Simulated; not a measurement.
# Run report: CH$_{3}$FO, molecular dynamics (part 1 of 2)

CH$_{3}$FO, SMILES OCF, computed with RKS revPBE/STO-3G.

It belongs to a series of runs on one base structure; here: dynamics from the start. Figures and captions count atoms from 1; the log counts them from 0 in places.

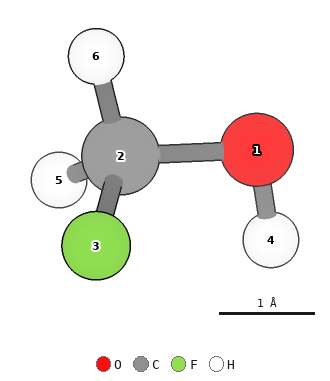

Figure 1. The starting structure (ball-and-stick view, seen at a tilt; atoms are numbered from 1 in the order of the input).

### Input
```yaml
crystal:
  periodic: [false, false, false]
  atoms:
    - { symbol: O, position_ang: [-0.826123, -0.799148, -0.25198] }
    - { symbol: C, position_ang: [0.256178, 0.073995, 0.243285] }
    - { symbol: F, position_ang: [-0.149369, 1.432226, 0.330387] }
    - { symbol: H, position_ang: [-0.936012, -0.446514, -1.225707] }
    - { symbol: H, position_ang: [1.188442, 0.011573, -0.410171] }
    - { symbol: H, position_ang: [0.508984, -0.336132, 1.268085] }
basis:
  gaussian: { orbitals: STO-3G }
hamiltonian:
  xc: revpbe
md:
  timestep: 1.0
  n_steps: 166
  ensemble: nvt_langevin
  temperature: 700.0
  initial_velocities: maxwell_boltzmann
  seed: 340351
  friction: 0.001
scf:
  lower_state_search: "off"
```

Run on 1 thread of Arm Neoverse V2, 24 GiB of memory available, shared host.

Command:
```bash
dft run input.yaml --threads 1 --pin off --max-ram 2048MiB --backend cpu --events-out ev --progress --plain --runs-dir out
```

### Log
```
Engine: dft, aarch64-unknown-linux-gnu
Functional definition: revPBE
  parameter kappa = 1.245
  parameter beta = 0.06672455060314922
  exchange = pbe_x(kappa = kappa, mu = beta*pi^2/3)
  correlation = pbe_c(beta = beta)
these checks for a lower state are left out or cut short: stability, starts, cluster_reference, orbital_swaps, neighbouring_geometries, increment
274 factors; integrals over basis functions are off by at most 1.3e-5 eV
mean field evaluation 1: about -5765.7390 eV, gradient 1.8e1 eV
mean field evaluation 2: about -5764.2126 eV, gradient 3.0e1 eV
mean field evaluation 4: about -5766.7069 eV, gradient 1.3e0 eV
mean field evaluation 8: about -5766.6424 eV, gradient 4.8e-3 eV
mean field -5766.64244480 eV, -211.9202010758 hartree, gradient 3.5e-6 eV, S^2 0.000000; 0 other end points of the search recorded, 0 dependent functions left out
the calculation of the forces begins
reference -5766.64246324 eV, -211.9202017536 hartree; 13, 13 occupied and 5, 5 virtual orbitals, 274 factors
md step     0: t =     0.00 fs  T =   583.3 K  F+E_penalty+E_count = -5766.64244480 eV  E_kin = 0.452410 eV  (12 SCF iters)
these checks for a lower state are left out or cut short: stability, starts, cluster_reference, orbital_swaps, neighbouring_geometries, increment
274 factors; integrals over basis functions are off by at most 1.3e-5 eV
mean field evaluation 16: about -5766.6701 eV, gradient 1.7e-2 eV
mean field -5766.59720636 eV, -211.9185385938 hartree, gradient 3.4e-6 eV, S^2 0.000000; 0 other end points of the search recorded, 0 dependent functions left out
the calculation of the forces begins
reference -5766.59722477 eV, -211.9185392705 hartree; 13, 13 occupied and 5, 5 virtual orbitals, 274 factors
md step     1: t =     1.00 fs  T =   511.2 K  F+E_penalty+E_count = -5766.59720636 eV  E_kin = 0.396480 eV  (18 SCF iters)
[... from here on the SCF iterations and repeated set-up lines of each step are left out, up to the last step ...]
md step     2: t =     2.00 fs  T =   389.3 K  F+E_penalty+E_count = -5766.50688369 eV  E_kin = 0.301899 eV  (18 SCF iters)
md step     3: t =     3.00 fs  T =   295.3 K  F+E_penalty+E_count = -5766.44113945 eV  E_kin = 0.229001 eV  (18 SCF iters)
md step     4: t =     4.00 fs  T =   274.8 K  F+E_penalty+E_count = -5766.41950883 eV  E_kin = 0.213108 eV  (18 SCF iters)
md step     5: t =     5.00 fs  T =   234.0 K  F+E_penalty+E_count = -5766.40090809 eV  E_kin = 0.181502 eV  (18 SCF iters)
md step     6: t =     6.00 fs  T =   164.9 K  F+E_penalty+E_count = -5766.35307059 eV  E_kin = 0.127921 eV  (19 SCF iters)
md step     7: t =     7.00 fs  T =   117.9 K  F+E_penalty+E_count = -5766.30307044 eV  E_kin = 0.091421 eV  (19 SCF iters)
md step     8: t =     8.00 fs  T =   139.2 K  F+E_penalty+E_count = -5766.31203400 eV  E_kin = 0.107982 eV  (19 SCF iters)
md step     9: t =     9.00 fs  T =   235.3 K  F+E_penalty+E_count = -5766.38542220 eV  E_kin = 0.182504 eV  (18 SCF iters)
md step    10: t =    10.00 fs  T =   341.9 K  F+E_penalty+E_count = -5766.45349349 eV  E_kin = 0.265186 eV  (19 SCF iters)
md step    11: t =    11.00 fs  T =   363.6 K  F+E_penalty+E_count = -5766.47257508 eV  E_kin = 0.281999 eV  (19 SCF iters)
md step    12: t =    12.00 fs  T =   344.3 K  F+E_penalty+E_count = -5766.46614547 eV  E_kin = 0.267032 eV  (19 SCF iters)
md step    13: t =    13.00 fs  T =   363.4 K  F+E_penalty+E_count = -5766.47600890 eV  E_kin = 0.281837 eV  (19 SCF iters)
md step    14: t =    14.00 fs  T =   372.9 K  F+E_penalty+E_count = -5766.50744775 eV  E_kin = 0.289226 eV  (19 SCF iters)
md step    15: t =    15.00 fs  T =   394.8 K  F+E_penalty+E_count = -5766.52505391 eV  E_kin = 0.306212 eV  (19 SCF iters)
md step    16: t =    16.00 fs  T =   366.7 K  F+E_penalty+E_count = -5766.50042449 eV  E_kin = 0.284371 eV  (18 SCF iters)
md step    17: t =    17.00 fs  T =   305.5 K  F+E_penalty+E_count = -5766.45770364 eV  E_kin = 0.236895 eV  (18 SCF iters)
md step    18: t =    18.00 fs  T =   262.7 K  F+E_penalty+E_count = -5766.42705272 eV  E_kin = 0.203762 eV  (19 SCF iters)
md step    19: t =    19.00 fs  T =   253.1 K  F+E_penalty+E_count = -5766.40821127 eV  E_kin = 0.196306 eV  (19 SCF iters)
md step    20: t =    20.00 fs  T =   240.3 K  F+E_penalty+E_count = -5766.40068811 eV  E_kin = 0.186384 eV  (18 SCF iters)
md step    21: t =    21.00 fs  T =   249.9 K  F+E_penalty+E_count = -5766.40064967 eV  E_kin = 0.193835 eV  (19 SCF iters)
md step    22: t =    22.00 fs  T =   249.8 K  F+E_penalty+E_count = -5766.39644791 eV  E_kin = 0.193771 eV  (19 SCF iters)
md step    23: t =    23.00 fs  T =   251.8 K  F+E_penalty+E_count = -5766.39186574 eV  E_kin = 0.195290 eV  (19 SCF iters)
md step    24: t =    24.00 fs  T =   261.3 K  F+E_penalty+E_count = -5766.39280078 eV  E_kin = 0.202662 eV  (19 SCF iters)
md step    25: t =    25.00 fs  T =   291.5 K  F+E_penalty+E_count = -5766.40433253 eV  E_kin = 0.226062 eV  (19 SCF iters)
md step    26: t =    26.00 fs  T =   340.5 K  F+E_penalty+E_count = -5766.44204857 eV  E_kin = 0.264070 eV  (18 SCF iters)
md step    27: t =    27.00 fs  T =   399.7 K  F+E_penalty+E_count = -5766.49117979 eV  E_kin = 0.309995 eV  (19 SCF iters)
md step    28: t =    28.00 fs  T =   373.6 K  F+E_penalty+E_count = -5766.48598980 eV  E_kin = 0.289725 eV  (19 SCF iters)
md step    29: t =    29.00 fs  T =   295.1 K  F+E_penalty+E_count = -5766.43136756 eV  E_kin = 0.228870 eV  (19 SCF iters)
md step    30: t =    30.00 fs  T =   265.6 K  F+E_penalty+E_count = -5766.40934645 eV  E_kin = 0.206006 eV  (19 SCF iters)
md step    31: t =    31.00 fs  T =   306.5 K  F+E_penalty+E_count = -5766.44573530 eV  E_kin = 0.237744 eV  (18 SCF iters)
md step    32: t =    32.00 fs  T =   343.7 K  F+E_penalty+E_count = -5766.48472902 eV  E_kin = 0.266541 eV  (19 SCF iters)
md step    33: t =    33.00 fs  T =   347.1 K  F+E_penalty+E_count = -5766.47805311 eV  E_kin = 0.269218 eV  (19 SCF iters)
md step    34: t =    34.00 fs  T =   294.7 K  F+E_penalty+E_count = -5766.43314674 eV  E_kin = 0.228530 eV  (19 SCF iters)
md step    35: t =    35.00 fs  T =   263.3 K  F+E_penalty+E_count = -5766.41114690 eV  E_kin = 0.204229 eV  (18 SCF iters)
md step    36: t =    36.00 fs  T =   300.1 K  F+E_penalty+E_count = -5766.45072347 eV  E_kin = 0.232768 eV  (18 SCF iters)
md step    37: t =    37.00 fs  T =   368.4 K  F+E_penalty+E_count = -5766.50225061 eV  E_kin = 0.285680 eV  (18 SCF iters)
md step    38: t =    38.00 fs  T =   353.0 K  F+E_penalty+E_count = -5766.49860841 eV  E_kin = 0.273797 eV  (19 SCF iters)
md step    39: t =    39.00 fs  T =   292.8 K  F+E_penalty+E_count = -5766.45101724 eV  E_kin = 0.227071 eV  (18 SCF iters)
md step    40: t =    40.00 fs  T =   261.8 K  F+E_penalty+E_count = -5766.42468305 eV  E_kin = 0.203035 eV  (18 SCF iters)
md step    41: t =    41.00 fs  T =   317.4 K  F+E_penalty+E_count = -5766.45287648 eV  E_kin = 0.246150 eV  (18 SCF iters)
md step    42: t =    42.00 fs  T =   362.8 K  F+E_penalty+E_count = -5766.48742208 eV  E_kin = 0.281392 eV  (19 SCF iters)
md step    43: t =    43.00 fs  T =   337.5 K  F+E_penalty+E_count = -5766.46818330 eV  E_kin = 0.261777 eV  (19 SCF iters)
md step    44: t =    44.00 fs  T =   277.1 K  F+E_penalty+E_count = -5766.41908841 eV  E_kin = 0.214891 eV  (19 SCF iters)
md step    45: t =    45.00 fs  T =   261.4 K  F+E_penalty+E_count = -5766.40216363 eV  E_kin = 0.202759 eV  (18 SCF iters)
md step    46: t =    46.00 fs  T =   306.0 K  F+E_penalty+E_count = -5766.42183142 eV  E_kin = 0.237292 eV  (19 SCF iters)
md step    47: t =    47.00 fs  T =   308.3 K  F+E_penalty+E_count = -5766.43982757 eV  E_kin = 0.239072 eV  (19 SCF iters)
md step    48: t =    48.00 fs  T =   313.3 K  F+E_penalty+E_count = -5766.43919700 eV  E_kin = 0.243019 eV  (19 SCF iters)
md step    49: t =    49.00 fs  T =   325.1 K  F+E_penalty+E_count = -5766.43653526 eV  E_kin = 0.252122 eV  (19 SCF iters)
md step    50: t =    50.00 fs  T =   358.3 K  F+E_penalty+E_count = -5766.45654535 eV  E_kin = 0.277846 eV  (19 SCF iters)
md step    51: t =    51.00 fs  T =   388.8 K  F+E_penalty+E_count = -5766.49092440 eV  E_kin = 0.301544 eV  (19 SCF iters)
md step    52: t =    52.00 fs  T =   396.9 K  F+E_penalty+E_count = -5766.50980484 eV  E_kin = 0.307845 eV  (19 SCF iters)
md step    53: t =    53.00 fs  T =   418.0 K  F+E_penalty+E_count = -5766.50328402 eV  E_kin = 0.324217 eV  (18 SCF iters)
md step    54: t =    54.00 fs  T =   401.2 K  F+E_penalty+E_count = -5766.48754187 eV  E_kin = 0.311190 eV  (18 SCF iters)
md step    55: t =    55.00 fs  T =   368.5 K  F+E_penalty+E_count = -5766.46732660 eV  E_kin = 0.285832 eV  (18 SCF iters)
md step    56: t =    56.00 fs  T =   337.3 K  F+E_penalty+E_count = -5766.43911824 eV  E_kin = 0.261573 eV  (18 SCF iters)
md step    57: t =    57.00 fs  T =   304.0 K  F+E_penalty+E_count = -5766.40862640 eV  E_kin = 0.235770 eV  (18 SCF iters)
md step    58: t =    58.00 fs  T =   273.8 K  F+E_penalty+E_count = -5766.38588955 eV  E_kin = 0.212329 eV  (19 SCF iters)
md step    59: t =    59.00 fs  T =   248.1 K  F+E_penalty+E_count = -5766.37763184 eV  E_kin = 0.192393 eV  (19 SCF iters)
md step    60: t =    60.00 fs  T =   249.2 K  F+E_penalty+E_count = -5766.38215935 eV  E_kin = 0.193285 eV  (18 SCF iters)
md step    61: t =    61.00 fs  T =   264.1 K  F+E_penalty+E_count = -5766.39621775 eV  E_kin = 0.204809 eV  (19 SCF iters)
md step    62: t =    62.00 fs  T =   294.4 K  F+E_penalty+E_count = -5766.42373539 eV  E_kin = 0.228316 eV  (19 SCF iters)
md step    63: t =    63.00 fs  T =   348.0 K  F+E_penalty+E_count = -5766.46535822 eV  E_kin = 0.269856 eV  (19 SCF iters)
md step    64: t =    64.00 fs  T =   387.9 K  F+E_penalty+E_count = -5766.50478000 eV  E_kin = 0.300878 eV  (18 SCF iters)
md step    65: t =    65.00 fs  T =   429.5 K  F+E_penalty+E_count = -5766.52287781 eV  E_kin = 0.333135 eV  (18 SCF iters)
md step    66: t =    66.00 fs  T =   439.8 K  F+E_penalty+E_count = -5766.52547056 eV  E_kin = 0.341108 eV  (18 SCF iters)
md step    67: t =    67.00 fs  T =   458.6 K  F+E_penalty+E_count = -5766.52801732 eV  E_kin = 0.355694 eV  (18 SCF iters)
md step    68: t =    68.00 fs  T =   427.6 K  F+E_penalty+E_count = -5766.52796667 eV  E_kin = 0.331665 eV  (18 SCF iters)
md step    69: t =    69.00 fs  T =   400.4 K  F+E_penalty+E_count = -5766.50534547 eV  E_kin = 0.310557 eV  (19 SCF iters)
md step    70: t =    70.00 fs  T =   353.0 K  F+E_penalty+E_count = -5766.44497663 eV  E_kin = 0.273760 eV  (19 SCF iters)
md step    71: t =    71.00 fs  T =   262.8 K  F+E_penalty+E_count = -5766.37698955 eV  E_kin = 0.203836 eV  (18 SCF iters)
md step    72: t =    72.00 fs  T =   225.0 K  F+E_penalty+E_count = -5766.35087235 eV  E_kin = 0.174464 eV  (19 SCF iters)
md step    73: t =    73.00 fs  T =   243.1 K  F+E_penalty+E_count = -5766.36118042 eV  E_kin = 0.188536 eV  (19 SCF iters)
md step    74: t =    74.00 fs  T =   237.5 K  F+E_penalty+E_count = -5766.36394268 eV  E_kin = 0.184201 eV  (19 SCF iters)
md step    75: t =    75.00 fs  T =   225.3 K  F+E_penalty+E_count = -5766.35190372 eV  E_kin = 0.174729 eV  (19 SCF iters)
md step    76: t =    76.00 fs  T =   239.8 K  F+E_penalty+E_count = -5766.36093007 eV  E_kin = 0.185955 eV  (19 SCF iters)
md step    77: t =    77.00 fs  T =   314.9 K  F+E_penalty+E_count = -5766.41921139 eV  E_kin = 0.244239 eV  (18 SCF iters)
md step    78: t =    78.00 fs  T =   427.0 K  F+E_penalty+E_count = -5766.50526286 eV  E_kin = 0.331163 eV  (18 SCF iters)
md step    79: t =    79.00 fs  T =   505.1 K  F+E_penalty+E_count = -5766.56405737 eV  E_kin = 0.391745 eV  (18 SCF iters)
md step    80: t =    80.00 fs  T =   501.8 K  F+E_penalty+E_count = -5766.56598566 eV  E_kin = 0.389199 eV  (18 SCF iters)
md step    81: t =    81.00 fs  T =   488.0 K  F+E_penalty+E_count = -5766.54494651 eV  E_kin = 0.378440 eV  (18 SCF iters)
md step    82: t =    82.00 fs  T =   478.5 K  F+E_penalty+E_count = -5766.53847913 eV  E_kin = 0.371081 eV  (18 SCF iters)
md step    83: t =    83.00 fs  T =   460.1 K  F+E_penalty+E_count = -5766.52936446 eV  E_kin = 0.356852 eV  (18 SCF iters)
md step    84: t =    84.00 fs  T =   403.0 K  F+E_penalty+E_count = -5766.48366595 eV  E_kin = 0.312518 eV  (19 SCF iters)
md step    85: t =    85.00 fs  T =   290.0 K  F+E_penalty+E_count = -5766.40057246 eV  E_kin = 0.224923 eV  (18 SCF iters)
md step    86: t =    86.00 fs  T =   197.1 K  F+E_penalty+E_count = -5766.32249498 eV  E_kin = 0.152869 eV  (18 SCF iters)
md step    87: t =    87.00 fs  T =   160.7 K  F+E_penalty+E_count = -5766.29384586 eV  E_kin = 0.124598 eV  (19 SCF iters)
md step    88: t =    88.00 fs  T =   211.5 K  F+E_penalty+E_count = -5766.33017237 eV  E_kin = 0.164014 eV  (19 SCF iters)
md step    89: t =    89.00 fs  T =   286.1 K  F+E_penalty+E_count = -5766.39999767 eV  E_kin = 0.221853 eV  (19 SCF iters)
md step    90: t =    90.00 fs  T =   372.1 K  F+E_penalty+E_count = -5766.45655296 eV  E_kin = 0.288602 eV  (19 SCF iters)
md step    91: t =    91.00 fs  T =   422.3 K  F+E_penalty+E_count = -5766.48812465 eV  E_kin = 0.327543 eV  (18 SCF iters)
md step    92: t =    92.00 fs  T =   439.8 K  F+E_penalty+E_count = -5766.51421801 eV  E_kin = 0.341098 eV  (18 SCF iters)
md step    93: t =    93.00 fs  T =   472.2 K  F+E_penalty+E_count = -5766.53852081 eV  E_kin = 0.366244 eV  (18 SCF iters)
md step    94: t =    94.00 fs  T =   492.3 K  F+E_penalty+E_count = -5766.54346433 eV  E_kin = 0.381772 eV  (19 SCF iters)
md step    95: t =    95.00 fs  T =   463.9 K  F+E_penalty+E_count = -5766.52012837 eV  E_kin = 0.359769 eV  (18 SCF iters)
md step    96: t =    96.00 fs  T =   415.1 K  F+E_penalty+E_count = -5766.47786035 eV  E_kin = 0.321897 eV  (19 SCF iters)
md step    97: t =    97.00 fs  T =   346.2 K  F+E_penalty+E_count = -5766.42549921 eV  E_kin = 0.268482 eV  (19 SCF iters)
md step    98: t =    98.00 fs  T =   286.2 K  F+E_penalty+E_count = -5766.38060917 eV  E_kin = 0.221973 eV  (19 SCF iters)
md step    99: t =    99.00 fs  T =   253.4 K  F+E_penalty+E_count = -5766.36274776 eV  E_kin = 0.196563 eV  (19 SCF iters)
md step   100: t =   100.00 fs  T =   274.4 K  F+E_penalty+E_count = -5766.37701775 eV  E_kin = 0.212847 eV  (19 SCF iters)
md step   101: t =   101.00 fs  T =   299.2 K  F+E_penalty+E_count = -5766.40157622 eV  E_kin = 0.232009 eV  (19 SCF iters)
md step   102: t =   102.00 fs  T =   329.7 K  F+E_penalty+E_count = -5766.41795455 eV  E_kin = 0.255727 eV  (19 SCF iters)
md step   103: t =   103.00 fs  T =   349.1 K  F+E_penalty+E_count = -5766.42710012 eV  E_kin = 0.270712 eV  (19 SCF iters)
md step   104: t =   104.00 fs  T =   353.6 K  F+E_penalty+E_count = -5766.43584321 eV  E_kin = 0.274201 eV  (19 SCF iters)
md step   105: t =   105.00 fs  T =   351.0 K  F+E_penalty+E_count = -5766.45031185 eV  E_kin = 0.272237 eV  (19 SCF iters)
md step   106: t =   106.00 fs  T =   385.5 K  F+E_penalty+E_count = -5766.47000914 eV  E_kin = 0.298966 eV  (19 SCF iters)
md step   107: t =   107.00 fs  T =   418.2 K  F+E_penalty+E_count = -5766.48481896 eV  E_kin = 0.324343 eV  (18 SCF iters)
md step   108: t =   108.00 fs  T =   418.7 K  F+E_penalty+E_count = -5766.48073001 eV  E_kin = 0.324731 eV  (19 SCF iters)
md step   109: t =   109.00 fs  T =   381.5 K  F+E_penalty+E_count = -5766.46715015 eV  E_kin = 0.295842 eV  (19 SCF iters)
md step   110: t =   110.00 fs  T =   379.3 K  F+E_penalty+E_count = -5766.46451282 eV  E_kin = 0.294175 eV  (19 SCF iters)
md step   111: t =   111.00 fs  T =   380.3 K  F+E_penalty+E_count = -5766.46225001 eV  E_kin = 0.294966 eV  (19 SCF iters)
md step   112: t =   112.00 fs  T =   386.4 K  F+E_penalty+E_count = -5766.44658391 eV  E_kin = 0.299673 eV  (19 SCF iters)
md step   113: t =   113.00 fs  T =   374.7 K  F+E_penalty+E_count = -5766.43011923 eV  E_kin = 0.290641 eV  (19 SCF iters)
md step   114: t =   114.00 fs  T =   364.0 K  F+E_penalty+E_count = -5766.43350983 eV  E_kin = 0.282328 eV  (18 SCF iters)
md step   115: t =   115.00 fs  T =   382.1 K  F+E_penalty+E_count = -5766.44728946 eV  E_kin = 0.296358 eV  (19 SCF iters)
md step   116: t =   116.00 fs  T =   383.1 K  F+E_penalty+E_count = -5766.45019891 eV  E_kin = 0.297091 eV  (19 SCF iters)
md step   117: t =   117.00 fs  T =   381.6 K  F+E_penalty+E_count = -5766.44059895 eV  E_kin = 0.295973 eV  (19 SCF iters)
md step   118: t =   118.00 fs  T =   369.0 K  F+E_penalty+E_count = -5766.44100443 eV  E_kin = 0.286202 eV  (18 SCF iters)
md step   119: t =   119.00 fs  T =   410.6 K  F+E_penalty+E_count = -5766.46905817 eV  E_kin = 0.318467 eV  (18 SCF iters)
md step   120: t =   120.00 fs  T =   455.7 K  F+E_penalty+E_count = -5766.50040572 eV  E_kin = 0.353414 eV  (18 SCF iters)
md step   121: t =   121.00 fs  T =   428.1 K  F+E_penalty+E_count = -5766.49608182 eV  E_kin = 0.332033 eV  (18 SCF iters)
md step   122: t =   122.00 fs  T =   399.1 K  F+E_penalty+E_count = -5766.46679678 eV  E_kin = 0.309521 eV  (18 SCF iters)
md step   123: t =   123.00 fs  T =   397.1 K  F+E_penalty+E_count = -5766.45663180 eV  E_kin = 0.307992 eV  (18 SCF iters)
md step   124: t =   124.00 fs  T =   414.1 K  F+E_penalty+E_count = -5766.47438945 eV  E_kin = 0.321194 eV  (19 SCF iters)
md step   125: t =   125.00 fs  T =   415.2 K  F+E_penalty+E_count = -5766.48735979 eV  E_kin = 0.322044 eV  (19 SCF iters)
md step   126: t =   126.00 fs  T =   399.6 K  F+E_penalty+E_count = -5766.47041198 eV  E_kin = 0.309884 eV  (19 SCF iters)
md step   127: t =   127.00 fs  T =   357.1 K  F+E_penalty+E_count = -5766.43784555 eV  E_kin = 0.276982 eV  (19 SCF iters)
md step   128: t =   128.00 fs  T =   345.2 K  F+E_penalty+E_count = -5766.42468800 eV  E_kin = 0.267686 eV  (18 SCF iters)
md step   129: t =   129.00 fs  T =   375.6 K  F+E_penalty+E_count = -5766.44314788 eV  E_kin = 0.291332 eV  (19 SCF iters)
md step   130: t =   130.00 fs  T =   417.7 K  F+E_penalty+E_count = -5766.47223661 eV  E_kin = 0.323952 eV  (19 SCF iters)
```

Time and hardware: the revPBE/STO-3G dynamics run behind this (6 atoms in its input) needed 60 s of wall time on one thread of Arm Neoverse V2. The machine was shared with other jobs. The program was a development build.
